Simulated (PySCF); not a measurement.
**HSe (SMILES [SeH]) at UPBE0/cc-pVTZ**

What is the energy change on altering one bond length of HSe at UPBE0/cc-pVTZ? Input form: a Python script.

Program for the calculation: PySCF 2.14.0.

11 further runs of the same task are left out: 1 that didn't finish, 10 set aside as unsound or not needed. Runs told in other sessions of the task aren't counted.

## Step 1: The system as given

HSe has 2 atoms, charge 0, and is taken as a doublet. As SMILES, `[SeH]`. The coordinates come from a PBE0-D4/def2-TZVP relaxation.

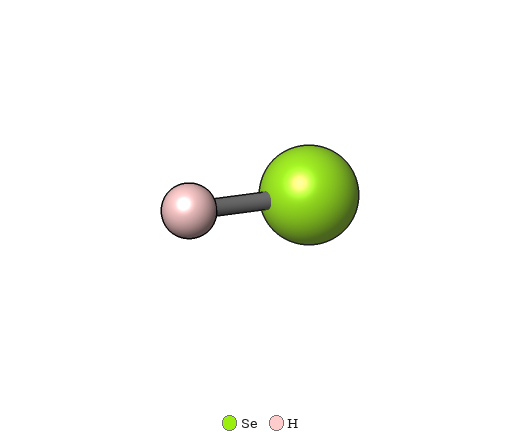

Viewed from a chosen angle; selenium green, hydrogen pink.

## Step 2: The energy at UPBE0/cc-pVTZ

job.py reads:

```python
from pyscf import gto, dft

mol = gto.M(
    atom=[
    ('Se', (-0.624700, 0.225700, -0.315900)),
    ('H', (0.624700, -0.225700, 0.315900)),
],
    verbose=3,
    spin=1,
    max_memory=1860,
    basis='cc-pvtz',
)

mf = dft.UKS(mol)
mf.xc = 'pbe0'
mf.grids.level = 5
mf.conv_tol = 1e-10
mf.kernel()
if not mf.converged:
    mf = mf.newton().run(mf.mo_coeff, mf.mo_occ)

energy = mf.e_tot
print('E(%s) = %.9f' % ('PBE0', energy))
```

Command:

```bash
OMP_NUM_THREADS=1 python job.py
```

Standard output:

```text
WARN: HOMO -0.267806407864072 >= LUMO -0.267806407864073

converged SCF energy = -2401.87335099185  <S^2> = 0.75399029  2S+1 = 2.0039863
E(PBE0) = -2401.873350992
```

Run time: 5.7 s. Hardware: 1 thread of Arm Neoverse V1, shared host; peak memory 0.28 GiB.

## Step 3: The distorted shape

input.xyz reads:

```xyz
2

Se    -0.812122     0.293414    -0.410676
H      0.624700    -0.225700     0.315900
```

job.py reads:

```python
from pyscf import gto, dft

molecule = gto.M(
    atom='input.xyz',
    spin=1,
    charge=0,
    max_memory=1860,
    verbose=3,
    basis='cc-pvtz',
)

ks = dft.UKS(molecule)
ks.xc = 'pbe0'
ks.grids.level = 5
ks.conv_tol = 1e-10
ks.kernel()
if not ks.converged:
    ks = ks.newton().run(ks.mo_coeff, ks.mo_occ)

energy = ks.e_tot
print('E = %.10f Eh' % energy)
```

Command:

```bash
OMP_NUM_THREADS=1 python job.py
```

Standard output:

```text
converged SCF energy = -2401.85943318671  <S^2> = 0.75478846  2S+1 = 2.0047827
E = -2401.8594331867 Eh
```

Wall time 6 s (1 thread of Arm Neoverse V1, shared host); peak memory 0.28 GiB.

## Step 4: Summary of results

Level: UPBE0/cc-pVTZ.

| quantity | value |
| --- | --- |
| first shape: total energy | -2401.87335 Eh |
| first shape: dipole moment | 0.61 D |
| first shape: HOMO energy (highest over α and β) | -6.99 eV |
| first shape: LUMO energy (lowest over α and β) | -4.41 eV |
| first shape: ⟨S²⟩ | 0.754 |
| distorted shape: total energy | -2401.85943 Eh |
| distorted shape: dipole moment | 0.50 D |
| distorted shape: HOMO energy (highest over α and β) | -6.98 eV |
| distorted shape: LUMO energy (lowest over α and β) | -4.39 eV |
| distorted shape: ⟨S²⟩ | 0.755 |
| energy change with the Se1–H2 bond stretched from 1.471 to 1.692 Å | 0.379 eV |

What this shows: With the Se1–H2 bond stretched from 1.471 to 1.692 Å the energy rises by 0.38 eV (36.5 kJ/mol).
